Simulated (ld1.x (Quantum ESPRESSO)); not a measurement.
# A TM potential for oxygen, from input to tests

Task: generate the file, and judge it by its errors in other configurations, its logarithmic derivatives, its ghosts and its cutoff.

Method: ld1.x (Quantum ESPRESSO) 7.5, PBE, scalar-relativistic.

## 1. Settings

The settings as typed:

```json
{"element": "oxygen (O, Z = 8)", "type": "norm-conserving Troullier–Martins (Kleinman–Bylander form)", "frozen core": "[He]", "valence charge": "6", "reference configuration": "2s2 2p4", "partial waves": "2s (bound): rc 0.95 bohr; 2p (bound): rc 1.55 bohr; 3d channel at 0.5 Ry: rc 1.50 bohr", "local potential": "all-electron potential smoothed inside 0.90 bohr (lloc = -1)", "core correction": "not asked for"}
```

## 2. Generation

O.in reads:

```
 &input
   title='O', zed=8., rel=1, dft='PBE', iswitch=3,
   config='[He] 2s2 2p4 3d-2',
   nld=3, rlderiv=1.70, eminld=-4.0, emaxld=5.0, deld=0.02
 /
 &inputp
   pseudotype=2, tm=.true., lloc=-1, rcloc=0.90,
   nlcc=.false.,
   file_pseudopw='O.UPF', file_wfcaegen='ae.wfc', file_wfcncgen='nc.wfc', file_beta='beta', file_chi='chi'
 /
3
2S  1  0   2.00   0.00  0.95  0.95  0.0
2P  2  1   4.00   0.00  1.55  1.55  0.0
3D  3  2  -2.00   0.50  1.50  1.50  0.0
 &test
   configts(1)='2s2 2p4'
 /
```

Launch:

```console
ld1.x < O.in > O.out
```

The output, O.out (without the banner and most projector matrices):

```text
     Program LD1 v.7.5
     --------------------------- All-electron run ----------------------------

     O
     scalar relativistic calculation

     atomic number is  8.00
     dft =PBE   lsd =0 sic =0 latt =0  beta=0.20 tr2=1.0E-14
     Exchange-correlation= PBE
                           (   1   4   3   4   0   0   0)
     mesh =1095 r(mesh) =  99.04343 a.u. xmin = -7.00 dx = 0.01250
     1 Ry =  13.60569312 eV, c = 137.03599908

     n l     nl                  e(Ry)          e(Ha)          e(eV)
     1 0     1S 1( 2.00)       -37.8295       -18.9148      -514.6969
     2 0     2S 1( 2.00)        -1.7611        -0.8806       -23.9616
     2 1     2P 1( 4.00)        -0.6637        -0.3319        -9.0308

     final scf error:  9.7E-15 reached in  23 iterations

     Etot =    -150.004152 Ry,     -75.002076 Ha,   -2040.910458 eV

     Ekin =     149.791567 Ry,      74.895784 Ha,    2038.018097 eV
     Encl =    -356.113718 Ry,    -178.056859 Ha,   -4845.173959 eV
     Eh   =      72.868749 Ry,      36.434374 Ha,     991.429835 eV
     Exc  =     -16.550750 Ry,      -8.275375 Ha,    -225.184431 eV

     normalization and overlap integrals

     s(1S/1S) =  1.000000  <r> =   0.1995  <r2> =    0.0538  r(max) =   0.1298
     s(2S/2S) =  1.000000  <r> =   1.1394  <r2> =    1.5805  r(max) =   0.8677
     s(2P/2P) =  1.000000  <r> =   1.2657  <r2> =    2.1375  r(max) =   0.8151

     ------------------------ End of All-electron run ------------------------

     --------------------- Generating NC pseudopotential ---------------------

      Generating local potential from pseudized AE potential:
      Matching radius rcloc =   0.9000

      Local pseudo, rcloc= 0.901 Estimated cut-off energy=    29.92 Ry

      Wfc   2S  rcut= 0.947  Using Troullier-Martins method

      Wfc   2P  rcut= 1.561  Using Troullier-Martins method

      Wfc   3D  rcut= 1.485  Using Troullier-Martins method

     ------------------- End of pseudopotential generation -------------------

     [... the all-electron block is printed once more ...]


     Computing logarithmic derivative in   1.69355
     Computing logarithmic derivative in   1.69355
     Computing the partial wave expansion
     R is outside the sphere for l=    0 j= 0.00
     R is outside the sphere for l=    1 j= 0.00
     R is outside the sphere for l=    2 j= 0.00

     ---------------------- Testing the pseudopotential ----------------------

     O
     scalar relativistic calculation

     atomic number is  8.00   valence charge is  6.00
     dft =PBE   lsd =0 sic =0 latt =0  beta=0.20 tr2=1.0E-14
     mesh =1095 r(mesh) =  99.04343 xmin = -7.00 dx = 0.01250

     n l     nl             e AE (Ry)        e PS (Ry)    De AE-PS (Ry)
     1 0     2S   1( 2.00)       -1.76114       -1.76118        0.00003
     2 1     2P   1( 4.00)       -0.66375       -0.66375        0.00000

     eps = 7.6E-17  iter =  6

     Etot =    -150.004152 Ry,     -75.002076 Ha,   -2040.910458 eV
     Etotps =   -31.290207 Ry,     -15.645104 Ha,    -425.724957 eV

     Ekin =      20.577641 Ry,      10.288820 Ha,     279.973066 eV
     Encl =     -72.130680 Ry,     -36.065340 Ha,    -981.387891 eV
     Ehrt =      27.011808 Ry,      13.505904 Ha,     367.514367 eV
     Ecxc =      -6.462175 Ry,      -3.231087 Ha,     -87.922368 eV
     Epseu=      -0.286801 Ry,      -0.143401 Ha,      -3.902132 eV

     ---------------------- End of pseudopotential test ----------------------
```

Wall time 1.5 s (1 thread of Neoverse-V1, shared host). This counts the later configuration tests of the new file too.

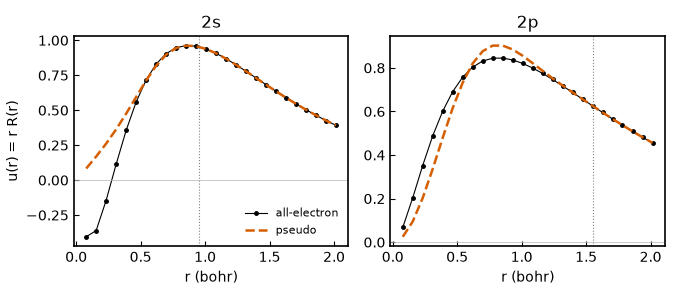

Bound waves of the atom and their pseudo partners (2s, 2p), with the matching radii dotted. The curves join 26 sampled radii.

## 3. Transferability test

O.test.in reads:

```
 &input
   title='O', zed=8., rel=1, dft='PBE', iswitch=2,
   config='[He] 2s2 2p4 3d-2'
 /
 &test
   file_pseudo='O.UPF', nconf=8,
   configts(1)='2s2 2p4',
   configts(2)='2s2 2p3',
   configts(3)='2s2 2p2',
   configts(4)='2s2 2p1',
   configts(5)='2s1 2p4',
   configts(6)='2s2 2p4.3',
   configts(7)='2s1 2p5',
   configts(8)='2s0 2p6'
 /
```

Launch:

```console
ld1.x < O.test.in > O.test.out
```

O.test.out, the pseudopotential blocks:

```text
     ---------------------- Testing the pseudopotential ----------------------

     O
     scalar relativistic calculation

     atomic number is  8.00   valence charge is  6.00
     dft =PBE   lsd =0 sic =0 latt =0  beta=0.20 tr2=1.0E-14
     mesh =1095 r(mesh) =  99.04343 xmin = -7.00 dx = 0.01250

     n l     nl             e AE (Ry)        e PS (Ry)    De AE-PS (Ry)
     1 0     2S   1( 2.00)       -1.76114       -1.76118        0.00003
     2 1     2P   1( 4.00)       -0.66375       -0.66375        0.00000

     eps = 5.1E-15  iter =  4

     Etot =    -150.004152 Ry,     -75.002076 Ha,   -2040.910457 eV
     Etotps =   -31.290207 Ry,     -15.645103 Ha,    -425.724953 eV

     Ekin =      20.577641 Ry,      10.288821 Ha,     279.973071 eV
     Encl =     -72.130680 Ry,     -36.065340 Ha,    -981.387892 eV
     Ehrt =      27.011808 Ry,      13.505904 Ha,     367.514367 eV
     Ecxc =      -6.462175 Ry,      -3.231087 Ha,     -87.922368 eV
     Epseu=      -0.286801 Ry,      -0.143401 Ha,      -3.902132 eV

     ---------------------- End of pseudopotential test ----------------------

     ---------------------- Testing the pseudopotential ----------------------

     O
     [...]
     n l     nl             e AE (Ry)        e PS (Ry)    De AE-PS (Ry)
     1 0     2S   1( 2.00)       -2.91523       -2.91721        0.00198
     2 1     2P   1( 3.00)       -1.79705       -1.79236       -0.00469

     eps = 2.1E-15  iter = 16

     Etot =    -148.796508 Ry,     -74.398254 Ha,   -2024.479622 eV
     Etotps =   -30.083997 Ry,     -15.041999 Ha,    -409.313636 eV
     dEtot_ae =       1.207644 Ry
     dEtot_ps =       1.206210 Ry,   Delta E=       0.001435 Ry

     [...]
     ---------------------- End of pseudopotential test ----------------------

     ---------------------- Testing the pseudopotential ----------------------

     O
     [...]
     n l     nl             e AE (Ry)        e PS (Ry)    De AE-PS (Ry)
     1 0     2S   1( 2.00)       -4.28836       -4.28551       -0.00285
     2 1     2P   1( 2.00)       -3.17823       -3.15122       -0.02701  !

     eps = 7.6E-15  iter = 23

     Etot =    -146.327963 Ry,     -73.163981 Ha,   -1990.893355 eV
     Etotps =   -27.629058 Ry,     -13.814529 Ha,    -375.912478 eV
     dEtot_ae =       3.676189 Ry
     dEtot_ps =       3.661149 Ry,   Delta E=       0.015040 Ry

     [...]
     ---------------------- End of pseudopotential test ----------------------

     ---------------------- Testing the pseudopotential ----------------------

     O
     [...]
     n l     nl             e AE (Ry)        e PS (Ry)    De AE-PS (Ry)
     1 0     2S   1( 2.00)       -5.84242       -5.81701       -0.02540  !
     2 1     2P   1( 1.00)       -4.77428       -4.68912       -0.08517  !

     eps = 5.9E-15  iter = 23

     Etot =    -142.368669 Ry,     -71.184335 Ha,   -1937.024424 eV
     Etotps =   -23.721843 Ry,     -11.860922 Ha,    -322.752119 eV
     dEtot_ae =       7.635483 Ry
     dEtot_ps =       7.568364 Ry,   Delta E=       0.067119 Ry

     [...]
     ---------------------- End of pseudopotential test ----------------------

     ---------------------- Testing the pseudopotential ----------------------

     O
     [...]
     n l     nl             e AE (Ry)        e PS (Ry)    De AE-PS (Ry)
     1 0     2S   1( 1.00)       -2.92540       -2.93373        0.00833  !
     2 1     2P   1( 4.00)       -1.80506       -1.81008        0.00502  !

     eps = 1.3E-16  iter = 11

     Etot =    -147.677224 Ry,     -73.838612 Ha,   -2009.250990 eV
     Etotps =   -28.959867 Ry,     -14.479934 Ha,    -394.019064 eV
     dEtot_ae =       2.326928 Ry
     dEtot_ps =       2.330340 Ry,   Delta E=      -0.003412 Ry

     [...]
     ---------------------- End of pseudopotential test ----------------------

     ---------------------- Testing the pseudopotential ----------------------

     O
     [...]
     n l     nl             e AE (Ry)        e PS (Ry)    De AE-PS (Ry)
     1 0     2S   1( 2.00)       -1.46858       -1.46790       -0.00069
     2 1     2P   1( 4.30)       -0.38148       -0.38152        0.00003

     eps = 3.7E-15  iter = 14

     Etot =    -150.160161 Ry,     -75.080080 Ha,   -2043.033064 eV
     Etotps =   -31.446241 Ry,     -15.723120 Ha,    -427.847901 eV
     dEtot_ae =      -0.156009 Ry
     dEtot_ps =      -0.156034 Ry,   Delta E=       0.000025 Ry

     [...]
     ---------------------- End of pseudopotential test ----------------------

     ---------------------- Testing the pseudopotential ----------------------

     O
     [...]
     n l     nl             e AE (Ry)        e PS (Ry)    De AE-PS (Ry)
     1 0     2S   1( 1.00)       -1.79485       -1.79588        0.00103
     2 1     2P   1( 5.00)       -0.69467       -0.69737        0.00269

     eps = 5.0E-16  iter = 12

     Etot =    -148.905333 Ry,     -74.452667 Ha,   -2025.960272 eV
     Etotps =   -30.192299 Ry,     -15.096150 Ha,    -410.787159 eV
     dEtot_ae =       1.098818 Ry
     dEtot_ps =       1.097908 Ry,   Delta E=       0.000911 Ry

     [...]
     ---------------------- End of pseudopotential test ----------------------

     ---------------------- Testing the pseudopotential ----------------------

     O
     [...]
     n l     nl             e AE (Ry)        e PS (Ry)    De AE-PS (Ry)
     1 0     2S   1( 0.00)       -1.82640       -1.82832        0.00192
     2 1     2P   1( 6.00)       -0.72363       -0.72823        0.00460

     eps = 7.4E-15  iter =  9

     Etot =    -147.803835 Ry,     -73.901918 Ha,   -2010.973626 eV
     Etotps =   -29.092983 Ry,     -14.546492 Ha,    -395.830205 eV
     dEtot_ae =       2.200316 Ry
     dEtot_ps =       2.197223 Ry,   Delta E=       0.003093 Ry

     [...]
     ---------------------- End of pseudopotential test ----------------------
```

Excitation and ionisation energies from 2s2 2p4, with the error of the potential. The frozen-core shift comes from a second all-electron run, not shown, with the core orbitals held at their reference shape; it is that run's ΔE less the relaxed one.

| valence configuration | charge | ΔE all-electron (eV) | error AE − PS (meV) | frozen-core shift (meV) |
| --- | --- | --- | --- | --- |
| 2s2 2p3 | +1 | 16.431 | +20 | +0.1 |
| 2s2 2p2 | +2 | 50.017 | +205 | +1.2 |
| 2s2 2p1 | +3 | 103.886 | +913 | +6.3 |
| 2s1 2p4 | +1 | 31.659 | -46 | +0.6 |
| 2s2 2p4.3 | -0.3 | -2.123 | +0.3 | 0.0 |
| 2s1 2p5 | 0 | 14.950 | +12 | +0.4 |
| 2s0 2p6 | 0 | 29.937 | +42 | +1.6 |

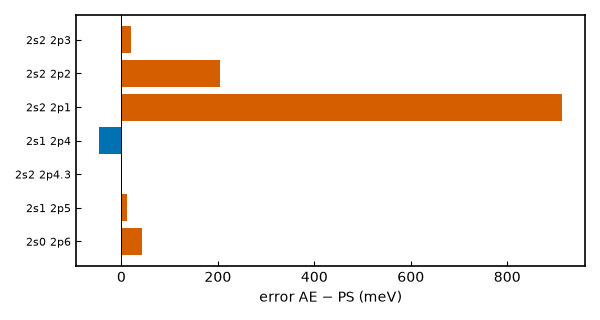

Error of the potential in each test configuration.

## 4. Does it scatter like the atom?

Taken from the files of the generation run. The phase is arctan(r·u′/u) with u = r·R, unwrapped, with energies in Ry. A pole is an energy at which the radial function vanishes at the test radius. The pseudo phase is shifted by a multiple of π to meet the all-electron one at the reference energy. Levels narrower than the energy grid can be missing from the poles. The last column is the largest difference on the grid between −1 and +1 Ry.

| channel | radius (bohr) | reference (Ry) | poles AE | poles PS | window around the reference with phases within 0.05 rad (Ry) | largest difference near zero (rad) |
| --- | --- | --- | --- | --- | --- | --- |
| s | 1.69 | -1.76 | -0.67 | -0.68 | below 4.2 | 0.002 |
| p | 1.69 | -0.66 | 0.39 | 0.41 | below 3.4 | 0.005 |
| d | 1.69 | 0.50 | none | none | the whole range | 0.000 |

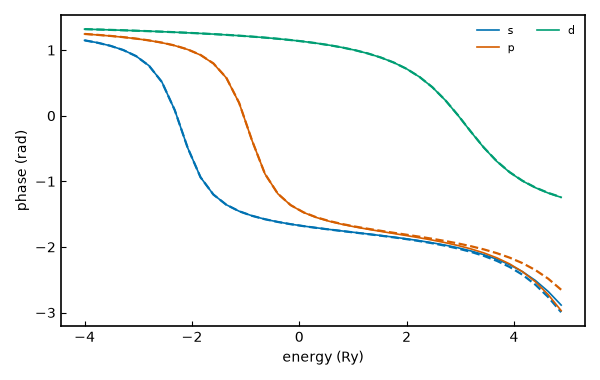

Phases by channel: all-electron solid, pseudo dashed.

## 5. Plane-wave convergence, by spherical Bessel functions

A separate test, outside the generator: the pseudo-atom's Hamiltonian at the reference potential is diagonalised in spherical Bessel functions j_l(qr) that vanish at 20 bohr, with q² up to the cutoff.

All-electron valence levels (Ry): 2s -1.7611, 2p -0.6637. The lowest levels of each channel (Ry) by cutoff; the last column sums, over occupied levels, occupation times the distance from the level at 400 Ry. A positive value at high cutoff is not a bound level.

```tsv
cutoff (Ry)	s #1	p #1	d #1	f #1	Σ f·Δε (mRy)
8	-1.6230	-0.0668	0.0792	0.1206	2664.3
15	-1.6411	-0.2481	0.0792	0.1206	1902.8
21	-1.6566	-0.3846	0.0792	0.1206	1325.7
35	-1.7121	-0.6138	0.0792	0.1206	298.0
45	-1.7390	-0.6541	0.0792	0.1206	83.1
60	-1.7555	-0.6631	0.0792	0.1206	13.8
70	-1.7577	-0.6634	0.0792	0.1206	8.2
80	-1.7580	-0.6635	0.0792	0.1206	7.4
110	-1.7587	-0.6637	0.0792	0.1206	5.0
140	-1.7604	-0.6637	0.0792	0.1206	1.5
160	-1.7609	-0.6637	0.0792	0.1206	0.5
200	-1.7611	-0.6637	0.0792	0.1206	0.2
400	-1.7612	-0.6637	0.0792	0.1206	0.0
```

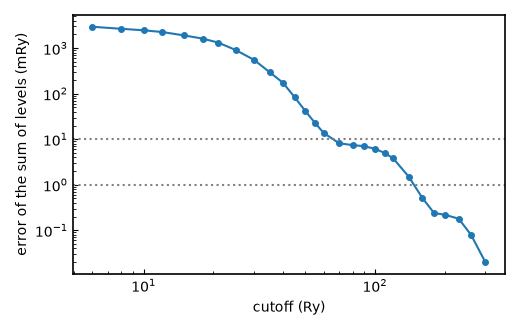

Occupation-weighted error of the valence levels against the cutoff; the dotted lines mark 10 and 1 mRy.

The sum stays within 10 mRy from 70 Ry and within 1 mRy from 160 Ry. The sum leaves out empty levels, which can need more. Ghost test: no level below the all-electron spectrum of its channel (s, p, d, f tested).

## 6. What came out

| quantity | value |
| --- | --- |
| cutoffs for 10 and 1 mRy, occupied levels | 70 Ry and 160 Ry |
| bound ghosts | none found |
| largest test error (AE − PS) | +913 meV, for 2s2 2p1 |
| largest phase difference near zero energy, channels read | 0.005 rad |

**Reading.** The worst unpolarised test, 2s2 2p1, is off by 913 meV on 103.9 eV; by total energies transferability rates as poor. That test lies far up in energy; among those under 40 eV, nearer to bonding, the largest error is 46 meV. Freezing the core alone would shift it much less, so the error comes from the pseudisation. It counts as of middling hardness, with 70 Ry needed at the looser tolerance. The slowest occupied level is 2s: taken alone it needs 140 Ry to come within 1 mRy, against 60 Ry for 2p. The Bessel-basis test finds no level below the valence levels. Near zero energy the phases of the channels with partial waves agree within 0.005 rad. All of this concerns the isolated atom, not yet a solid.
